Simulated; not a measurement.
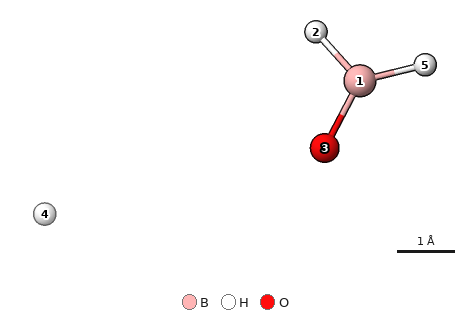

Fig. 1: The structure as given in the input (ball-and-stick view, seen at a tilt; atoms are numbered from 1 in the order of the input).

# Run report: BH3O, molecular dynamics (part 1 of 3)

BH3O, computed with RKS PBE0/STO-3G.

It belongs to a series of runs on one base structure; here: dynamics from the last frame of an earlier run. Figures and captions count atoms from 1; the log counts them from 0 in places.

**What the program printed**
```
Engine: dft, aarch64-unknown-linux-gnu
Functional definition: PBE0
  parameter a = 0.25
  parameter kappa = 0.804
  parameter beta = 0.06672455060314922
  exchange = (1 - a)*pbe_x(kappa = kappa, mu = beta*pi^2/3) + a*exact_x
  correlation = pbe_c(beta = beta)
182 factors; integrals over basis functions are off by at most 5.7e-6 eV
mean field evaluation 1: about -2711.3873 eV, gradient 2.7e1 eV
mean field evaluation 2: about -2669.8671 eV, gradient 1.1e2 eV
mean field evaluation 4: about -2704.9519 eV, gradient 4.5e1 eV
mean field evaluation 8: about -2723.7061 eV, gradient 8.1e0 eV
mean field -2724.31999268 eV, -100.1169131206 hartree, gradient 2.4e-5 eV, S^2 0.000000; 0 other end points of the search recorded, 0 dependent functions left out
the calculation of the forces begins
reference -2724.32000689 eV, -100.1169136426 hartree; 8, 8 occupied and 5, 5 virtual orbitals, 182 factors
md step     0: t =     0.00 fs  T =   160.0 K (target 200.0 K)  F+E_penalty+E_count = -2724.31999268 eV  E_kin = 0.103408 eV  (52 SCF iters)
these checks for a lower state are left out or cut short: starts, cluster_reference, orbital_swaps, neighbouring_geometries, increment
182 factors; integrals over basis functions are off by at most 5.6e-6 eV
mean field evaluation 16: about -2724.3572 eV, gradient 2.1e-1 eV
mean field -2724.32314354 eV, -100.1170289125 hartree, gradient 7.4e-6 eV, S^2 0.000000; 0 other end points of the search recorded, 0 dependent functions left out
the calculation of the forces begins
reference -2724.32315774 eV, -100.1170294345 hartree; 8, 8 occupied and 5, 5 virtual orbitals, 182 factors
md step     1: t =     0.25 fs  T =   172.9 K (target 200.0 K)  F+E_penalty+E_count = -2724.32314354 eV  E_kin = 0.111756 eV  (23 SCF iters)
[... from here on the SCF iterations and repeated set-up lines of each step are left out, up to the last step ...]
md step     2: t =     0.50 fs  T =   183.2 K (target 200.0 K)  F+E_penalty+E_count = -2724.32703321 eV  E_kin = 0.118388 eV  (23 SCF iters)
md step     3: t =     0.75 fs  T =   190.0 K (target 200.0 K)  F+E_penalty+E_count = -2724.33184669 eV  E_kin = 0.122769 eV  (23 SCF iters)
md step     4: t =     1.00 fs  T =   195.9 K (target 200.0 K)  F+E_penalty+E_count = -2724.33747143 eV  E_kin = 0.126624 eV  (23 SCF iters)
md step     5: t =     1.25 fs  T =   209.5 K (target 200.0 K)  F+E_penalty+E_count = -2724.34369293 eV  E_kin = 0.135412 eV  (22 SCF iters)
md step     6: t =     1.50 fs  T =   214.8 K (target 200.0 K)  F+E_penalty+E_count = -2724.35020538 eV  E_kin = 0.138807 eV  (23 SCF iters)
md step     7: t =     1.75 fs  T =   226.9 K (target 200.0 K)  F+E_penalty+E_count = -2724.35694384 eV  E_kin = 0.146662 eV  (23 SCF iters)
md step     8: t =     2.00 fs  T =   231.5 K (target 200.0 K)  F+E_penalty+E_count = -2724.36368356 eV  E_kin = 0.149618 eV  (23 SCF iters)
md step     9: t =     2.25 fs  T =   239.3 K (target 200.0 K)  F+E_penalty+E_count = -2724.37038855 eV  E_kin = 0.154656 eV  (23 SCF iters)
md step    10: t =     2.50 fs  T =   253.1 K (target 200.0 K)  F+E_penalty+E_count = -2724.37707133 eV  E_kin = 0.163579 eV  (23 SCF iters)
md step    11: t =     2.75 fs  T =   259.2 K (target 200.0 K)  F+E_penalty+E_count = -2724.38359852 eV  E_kin = 0.167534 eV  (23 SCF iters)
md step    12: t =     3.00 fs  T =   262.1 K (target 200.0 K)  F+E_penalty+E_count = -2724.38992657 eV  E_kin = 0.169383 eV  (22 SCF iters)
md step    13: t =     3.25 fs  T =   282.4 K (target 200.0 K)  F+E_penalty+E_count = -2724.39598540 eV  E_kin = 0.182537 eV  (23 SCF iters)
md step    14: t =     3.50 fs  T =   295.5 K (target 200.0 K)  F+E_penalty+E_count = -2724.40170488 eV  E_kin = 0.190999 eV  (23 SCF iters)
md step    15: t =     3.75 fs  T =   305.9 K (target 200.0 K)  F+E_penalty+E_count = -2724.40702412 eV  E_kin = 0.197692 eV  (28 SCF iters)
md step    16: t =     4.00 fs  T =   306.3 K (target 200.0 K)  F+E_penalty+E_count = -2724.41206071 eV  E_kin = 0.197935 eV  (28 SCF iters)
md step    17: t =     4.25 fs  T =   307.0 K (target 200.0 K)  F+E_penalty+E_count = -2724.41681724 eV  E_kin = 0.198441 eV  (28 SCF iters)
md step    18: t =     4.50 fs  T =   320.2 K (target 200.0 K)  F+E_penalty+E_count = -2724.42119360 eV  E_kin = 0.206964 eV  (28 SCF iters)
md step    19: t =     4.75 fs  T =   317.0 K (target 200.0 K)  F+E_penalty+E_count = -2724.42497061 eV  E_kin = 0.204901 eV  (28 SCF iters)
md step    20: t =     5.00 fs  T =   319.3 K (target 200.0 K)  F+E_penalty+E_count = -2724.42802747 eV  E_kin = 0.206375 eV  (28 SCF iters)
md step    21: t =     5.25 fs  T =   329.0 K (target 200.0 K)  F+E_penalty+E_count = -2724.43040275 eV  E_kin = 0.212651 eV  (28 SCF iters)
md step    22: t =     5.50 fs  T =   342.7 K (target 200.0 K)  F+E_penalty+E_count = -2724.43245677 eV  E_kin = 0.221466 eV  (28 SCF iters)
md step    23: t =     5.75 fs  T =   334.0 K (target 200.0 K)  F+E_penalty+E_count = -2724.43407812 eV  E_kin = 0.215878 eV  (28 SCF iters)
md step    24: t =     6.00 fs  T =   341.8 K (target 200.0 K)  F+E_penalty+E_count = -2724.43493329 eV  E_kin = 0.220874 eV  (28 SCF iters)
md step    25: t =     6.25 fs  T =   343.1 K (target 200.0 K)  F+E_penalty+E_count = -2724.43482984 eV  E_kin = 0.221714 eV  (28 SCF iters)
md step    26: t =     6.50 fs  T =   344.8 K (target 200.0 K)  F+E_penalty+E_count = -2724.43367436 eV  E_kin = 0.222861 eV  (28 SCF iters)
md step    27: t =     6.75 fs  T =   338.7 K (target 200.0 K)  F+E_penalty+E_count = -2724.43151547 eV  E_kin = 0.218873 eV  (28 SCF iters)
md step    28: t =     7.00 fs  T =   340.4 K (target 200.0 K)  F+E_penalty+E_count = -2724.42833925 eV  E_kin = 0.219983 eV  (28 SCF iters)
md step    29: t =     7.25 fs  T =   334.4 K (target 200.0 K)  F+E_penalty+E_count = -2724.42422964 eV  E_kin = 0.216095 eV  (28 SCF iters)
md step    30: t =     7.50 fs  T =   331.4 K (target 200.0 K)  F+E_penalty+E_count = -2724.41923619 eV  E_kin = 0.214207 eV  (28 SCF iters)
md step    31: t =     7.75 fs  T =   317.7 K (target 200.0 K)  F+E_penalty+E_count = -2724.41347875 eV  E_kin = 0.205350 eV  (23 SCF iters)
md step    32: t =     8.00 fs  T =   317.2 K (target 200.0 K)  F+E_penalty+E_count = -2724.40735728 eV  E_kin = 0.205009 eV  (23 SCF iters)
md step    33: t =     8.25 fs  T =   313.7 K (target 200.0 K)  F+E_penalty+E_count = -2724.40102450 eV  E_kin = 0.202758 eV  (23 SCF iters)
md step    34: t =     8.50 fs  T =   313.2 K (target 200.0 K)  F+E_penalty+E_count = -2724.39459724 eV  E_kin = 0.202392 eV  (22 SCF iters)
md step    35: t =     8.75 fs  T =   304.8 K (target 200.0 K)  F+E_penalty+E_count = -2724.38851899 eV  E_kin = 0.196971 eV  (23 SCF iters)
md step    36: t =     9.00 fs  T =   294.1 K (target 200.0 K)  F+E_penalty+E_count = -2724.38318460 eV  E_kin = 0.190104 eV  (23 SCF iters)
md step    37: t =     9.25 fs  T =   284.4 K (target 200.0 K)  F+E_penalty+E_count = -2724.37907293 eV  E_kin = 0.183815 eV  (23 SCF iters)
md step    38: t =     9.50 fs  T =   281.0 K (target 199.2 K)  F+E_penalty+E_count = -2724.37633445 eV  E_kin = 0.181596 eV  (23 SCF iters)
md step    39: t =     9.75 fs  T =   276.6 K (target 197.5 K)  F+E_penalty+E_count = -2724.37482650 eV  E_kin = 0.178769 eV  (23 SCF iters)
md step    40: t =    10.00 fs  T =   277.3 K (target 195.8 K)  F+E_penalty+E_count = -2724.37476438 eV  E_kin = 0.179231 eV  (30 SCF iters)
md step    41: t =    10.25 fs  T =   272.4 K (target 194.1 K)  F+E_penalty+E_count = -2724.37620126 eV  E_kin = 0.176082 eV  (22 SCF iters)
md step    42: t =    10.50 fs  T =   279.3 K (target 192.4 K)  F+E_penalty+E_count = -2724.37919879 eV  E_kin = 0.180502 eV  (23 SCF iters)
md step    43: t =    10.75 fs  T =   287.5 K (target 190.8 K)  F+E_penalty+E_count = -2724.38393410 eV  E_kin = 0.185825 eV  (23 SCF iters)
md step    44: t =    11.00 fs  T =   293.1 K (target 189.1 K)  F+E_penalty+E_count = -2724.39003775 eV  E_kin = 0.189459 eV  (22 SCF iters)
md step    45: t =    11.25 fs  T =   300.3 K (target 187.4 K)  F+E_penalty+E_count = -2724.39713221 eV  E_kin = 0.194115 eV  (20 SCF iters)
md step    46: t =    11.50 fs  T =   313.3 K (target 185.7 K)  F+E_penalty+E_count = -2724.40521526 eV  E_kin = 0.202505 eV  (22 SCF iters)
md step    47: t =    11.75 fs  T =   325.6 K (target 184.0 K)  F+E_penalty+E_count = -2724.41390400 eV  E_kin = 0.210428 eV  (22 SCF iters)
md step    48: t =    12.00 fs  T =   342.1 K (target 182.3 K)  F+E_penalty+E_count = -2724.42288500 eV  E_kin = 0.221075 eV  (23 SCF iters)
md step    49: t =    12.25 fs  T =   343.7 K (target 180.7 K)  F+E_penalty+E_count = -2724.43194365 eV  E_kin = 0.222145 eV  (22 SCF iters)
md step    50: t =    12.50 fs  T =   362.1 K (target 179.0 K)  F+E_penalty+E_count = -2724.44073188 eV  E_kin = 0.234036 eV  (22 SCF iters)
md step    51: t =    12.75 fs  T =   376.7 K (target 177.3 K)  F+E_penalty+E_count = -2724.44909693 eV  E_kin = 0.243477 eV  (22 SCF iters)
md step    52: t =    13.00 fs  T =   385.0 K (target 175.6 K)  F+E_penalty+E_count = -2724.45649494 eV  E_kin = 0.248857 eV  (22 SCF iters)
md step    53: t =    13.25 fs  T =   400.5 K (target 173.9 K)  F+E_penalty+E_count = -2724.46260009 eV  E_kin = 0.258865 eV  (22 SCF iters)
md step    54: t =    13.50 fs  T =   408.5 K (target 172.3 K)  F+E_penalty+E_count = -2724.46744558 eV  E_kin = 0.264007 eV  (23 SCF iters)
md step    55: t =    13.75 fs  T =   410.4 K (target 170.6 K)  F+E_penalty+E_count = -2724.47077792 eV  E_kin = 0.265264 eV  (23 SCF iters)
md step    56: t =    14.00 fs  T =   405.2 K (target 168.9 K)  F+E_penalty+E_count = -2724.47239242 eV  E_kin = 0.261868 eV  (23 SCF iters)
md step    57: t =    14.25 fs  T =   408.7 K (target 167.2 K)  F+E_penalty+E_count = -2724.47231222 eV  E_kin = 0.264130 eV  (23 SCF iters)
md step    58: t =    14.50 fs  T =   395.6 K (target 165.5 K)  F+E_penalty+E_count = -2724.47069612 eV  E_kin = 0.255657 eV  (23 SCF iters)
md step    59: t =    14.75 fs  T =   392.1 K (target 163.8 K)  F+E_penalty+E_count = -2724.46770735 eV  E_kin = 0.253418 eV  (22 SCF iters)
md step    60: t =    15.00 fs  T =   392.7 K (target 162.2 K)  F+E_penalty+E_count = -2724.46341494 eV  E_kin = 0.253806 eV  (23 SCF iters)
md step    61: t =    15.25 fs  T =   385.6 K (target 160.5 K)  F+E_penalty+E_count = -2724.45808506 eV  E_kin = 0.249196 eV  (23 SCF iters)
md step    62: t =    15.50 fs  T =   378.2 K (target 158.8 K)  F+E_penalty+E_count = -2724.45204005 eV  E_kin = 0.244404 eV  (23 SCF iters)
md step    63: t =    15.75 fs  T =   363.0 K (target 157.1 K)  F+E_penalty+E_count = -2724.44554895 eV  E_kin = 0.234610 eV  (23 SCF iters)
md step    64: t =    16.00 fs  T =   343.2 K (target 155.4 K)  F+E_penalty+E_count = -2724.43883970 eV  E_kin = 0.221824 eV  (22 SCF iters)
md step    65: t =    16.25 fs  T =   322.3 K (target 153.8 K)  F+E_penalty+E_count = -2724.43210253 eV  E_kin = 0.208274 eV  (23 SCF iters)
md step    66: t =    16.50 fs  T =   306.4 K (target 152.1 K)  F+E_penalty+E_count = -2724.42556876 eV  E_kin = 0.198051 eV  (22 SCF iters)
md step    67: t =    16.75 fs  T =   294.9 K (target 150.4 K)  F+E_penalty+E_count = -2724.41934687 eV  E_kin = 0.190617 eV  (30 SCF iters)
md step    68: t =    17.00 fs  T =   290.8 K (target 148.7 K)  F+E_penalty+E_count = -2724.41333233 eV  E_kin = 0.187926 eV  (23 SCF iters)
md step    69: t =    17.25 fs  T =   286.3 K (target 147.0 K)  F+E_penalty+E_count = -2724.40749305 eV  E_kin = 0.185018 eV  (23 SCF iters)
md step    70: t =    17.50 fs  T =   282.1 K (target 145.4 K)  F+E_penalty+E_count = -2724.40196245 eV  E_kin = 0.182311 eV  (23 SCF iters)
md step    71: t =    17.75 fs  T =   277.9 K (target 143.7 K)  F+E_penalty+E_count = -2724.39667895 eV  E_kin = 0.179605 eV  (23 SCF iters)
md step    72: t =    18.00 fs  T =   266.7 K (target 142.0 K)  F+E_penalty+E_count = -2724.39142042 eV  E_kin = 0.172356 eV  (23 SCF iters)
md step    73: t =    18.25 fs  T =   264.9 K (target 140.3 K)  F+E_penalty+E_count = -2724.38614870 eV  E_kin = 0.171224 eV  (23 SCF iters)
md step    74: t =    18.50 fs  T =   262.3 K (target 138.6 K)  F+E_penalty+E_count = -2724.38063408 eV  E_kin = 0.169513 eV  (22 SCF iters)
md step    75: t =    18.75 fs  T =   262.5 K (target 136.9 K)  F+E_penalty+E_count = -2724.37479605 eV  E_kin = 0.169657 eV  (23 SCF iters)
md step    76: t =    19.00 fs  T =   249.2 K (target 135.3 K)  F+E_penalty+E_count = -2724.36857837 eV  E_kin = 0.161076 eV  (23 SCF iters)
md step    77: t =    19.25 fs  T =   241.2 K (target 133.6 K)  F+E_penalty+E_count = -2724.36188847 eV  E_kin = 0.155867 eV  (23 SCF iters)
md step    78: t =    19.50 fs  T =   236.0 K (target 131.9 K)  F+E_penalty+E_count = -2724.35484736 eV  E_kin = 0.152550 eV  (23 SCF iters)
md step    79: t =    19.75 fs  T =   228.1 K (target 130.2 K)  F+E_penalty+E_count = -2724.34762948 eV  E_kin = 0.147442 eV  (23 SCF iters)
md step    80: t =    20.00 fs  T =   215.2 K (target 128.5 K)  F+E_penalty+E_count = -2724.34046076 eV  E_kin = 0.139079 eV  (23 SCF iters)
md step    81: t =    20.25 fs  T =   204.4 K (target 126.9 K)  F+E_penalty+E_count = -2724.33354100 eV  E_kin = 0.132074 eV  (23 SCF iters)
md step    82: t =    20.50 fs  T =   197.1 K (target 125.2 K)  F+E_penalty+E_count = -2724.32720278 eV  E_kin = 0.127406 eV  (23 SCF iters)
md step    83: t =    20.75 fs  T =   185.4 K (target 123.5 K)  F+E_penalty+E_count = -2724.32185298 eV  E_kin = 0.119808 eV  (23 SCF iters)
md step    84: t =    21.00 fs  T =   178.3 K (target 121.8 K)  F+E_penalty+E_count = -2724.31768095 eV  E_kin = 0.115259 eV  (22 SCF iters)
md step    85: t =    21.25 fs  T =   169.5 K (target 120.1 K)  F+E_penalty+E_count = -2724.31487371 eV  E_kin = 0.109553 eV  (21 SCF iters)
md step    86: t =    21.50 fs  T =   170.6 K (target 118.5 K)  F+E_penalty+E_count = -2724.31388711 eV  E_kin = 0.110256 eV  (21 SCF iters)
md step    87: t =    21.75 fs  T =   177.0 K (target 116.8 K)  F+E_penalty+E_count = -2724.31462524 eV  E_kin = 0.114417 eV  (23 SCF iters)
md step    88: t =    22.00 fs  T =   177.4 K (target 115.1 K)  F+E_penalty+E_count = -2724.31697862 eV  E_kin = 0.114662 eV  (23 SCF iters)
md step    89: t =    22.25 fs  T =   184.4 K (target 113.4 K)  F+E_penalty+E_count = -2724.32124416 eV  E_kin = 0.119183 eV  (22 SCF iters)
md step    90: t =    22.50 fs  T =   191.5 K (target 111.7 K)  F+E_penalty+E_count = -2724.32722458 eV  E_kin = 0.123766 eV  (23 SCF iters)
md step    91: t =    22.75 fs  T =   209.0 K (target 110.0 K)  F+E_penalty+E_count = -2724.33471747 eV  E_kin = 0.135100 eV  (23 SCF iters)
md step    92: t =    23.00 fs  T =   229.0 K (target 108.4 K)  F+E_penalty+E_count = -2724.34360998 eV  E_kin = 0.148007 eV  (23 SCF iters)
md step    93: t =    23.25 fs  T =   248.3 K (target 106.7 K)  F+E_penalty+E_count = -2724.35358957 eV  E_kin = 0.160493 eV  (23 SCF iters)
md step    94: t =    23.50 fs  T =   269.3 K (target 105.0 K)  F+E_penalty+E_count = -2724.36435630 eV  E_kin = 0.174075 eV  (30 SCF iters)
md step    95: t =    23.75 fs  T =   288.8 K (target 103.3 K)  F+E_penalty+E_count = -2724.37559515 eV  E_kin = 0.186668 eV  (23 SCF iters)
md step    96: t =    24.00 fs  T =   311.3 K (target 101.6 K)  F+E_penalty+E_count = -2724.38691778 eV  E_kin = 0.201162 eV  (23 SCF iters)
md step    97: t =    24.25 fs  T =   329.8 K (target 100.0 K)  F+E_penalty+E_count = -2724.39792433 eV  E_kin = 0.213136 eV  (24 SCF iters)
md step    98: t =    24.50 fs  T =   342.8 K (target 98.3 K)  F+E_penalty+E_count = -2724.40810695 eV  E_kin = 0.221570 eV  (24 SCF iters)
md step    99: t =    24.75 fs  T =   345.3 K (target 96.6 K)  F+E_penalty+E_count = -2724.41706602 eV  E_kin = 0.223183 eV  (24 SCF iters)
md step   100: t =    25.00 fs  T =   354.6 K (target 94.9 K)  F+E_penalty+E_count = -2724.42473004 eV  E_kin = 0.229165 eV  (24 SCF iters)
md step   101: t =    25.25 fs  T =   357.0 K (target 93.2 K)  F+E_penalty+E_count = -2724.43103536 eV  E_kin = 0.230711 eV  (23 SCF iters)
```

Timing: the PBE0/STO-3G dynamics run behind this (5 atoms in its input) took 39 s of wall time on one thread of Arm Neoverse V2, with a peak memory of 0.064 GiB. The command was `dft run input.yaml --threads 1 --pin off --max-ram 2048MiB --backend cpu --events-out ev --progress --plain --runs-dir out`. The host was shared, so the time is rough. The program was a development build.
